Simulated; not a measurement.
B2O3 (SMILES O=BOB=O)

```yaml
atoms:
  - { symbol: B, position_ang: [0.0000, 0.0000, -1.3102] }
  - { symbol: B, position_ang: [0.0000, 0.0000, 1.3102] }
  - { symbol: O, position_ang: [0.0000, 0.0000, -2.5158] }
  - { symbol: O, position_ang: [0.0000, 0.0000, 0.0000] }
  - { symbol: O, position_ang: [0.0000, 0.0000, 2.5158] }
```

Geometry: PBE0-D3(BJ)/def2-SVP.

These are results of an electronic-structure code, isolated molecule in a Gaussian basis; Kohn-Sham density functional theory, functional PBE0, not measurements.

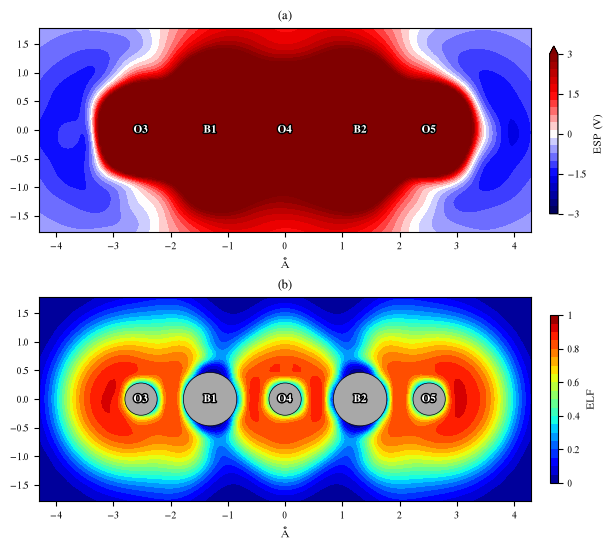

Figure 1. (a) molecular electrostatic potential; (b) electron localisation function on a plane that holds the molecular axis. Grey discs cover the atomic cores in the ELF map.

Question: Interpret the plot.

Answer: The plane passes through B and O nuclei. B–O (1.21 Å): the ELF peaks at about 0.80 between the atoms: a short, strongly polar bond. B–O (1.31 Å): the ELF peaks at about 0.85 between the atoms (a short, strongly polar bond). The ELF also peaks beside O4, O5 and O3, away from the bonds: lone-pair regions. In this plane, outside the dense part of the molecule, the potential is most negative (−1.6 V) near O3 and O5.

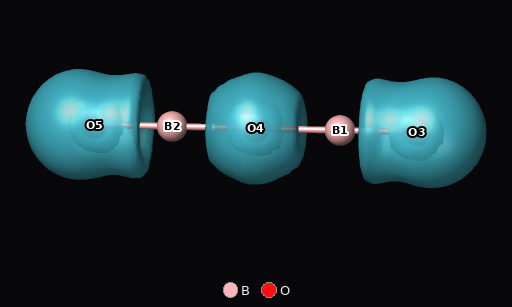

Figure 2. Isosurface of the electron localisation function at 0.75 (cyan), seen from one side. Only the valence region is drawn (cores and ρ < 0.01 e/Å³ removed).

Question: What do the ELF domains correspond to?

Answer: At this value the surface marks out three regions on O in which the atom's valence shell and bonds are merged.

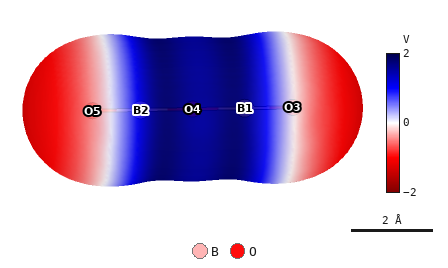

Figure 3. The electrostatic potential painted on the density surface at 0.001 e/bohr³, seen across its widest extent; the colour scale runs from red (negative) to blue (positive).

Question: Which sites attract a positive test charge, and which a negative one?

Answer: A positive charge is drawn to the negative regions and a negative charge to the positive ones. The most negative region (about −1.3 V) lies over O3 and O5, the most positive (about +1.8 V) over B1 and B2.

Time and hardware: the run behind this (5 atoms in its input) took 7.8 s on one thread of Arm Neoverse V1. Command: `dft run input.yaml --threads 1 --pin off --max-ram 2610MiB --events-out events.jsonl --progress --plain --runs-dir runs`. The host was shared, and the program was a development build.
